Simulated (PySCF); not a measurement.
```xyz
2

Cs    0.0000    0.0000   -2.5502
Ba    0.0000    0.0000    2.4578
```

The calculation used PySCF, PBE0/x2c-TZVPall, spin-free X2C-1e, Gaussian nucleus, at a bond length of 5.008 Å.

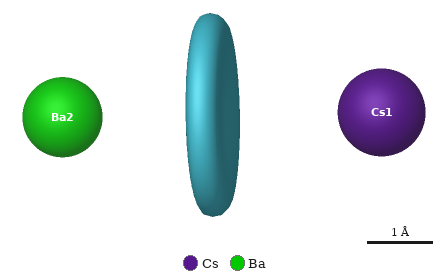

CsBa (doublet). Isosurface of the ELF at 0.75 (cyan), seen from one side. Core shells and regions of very low density are left out.

Where are the electrons localised?

The ELF exceeds this value in one lobe of the valence shell of Ba pointing towards Cs (polar bonds).
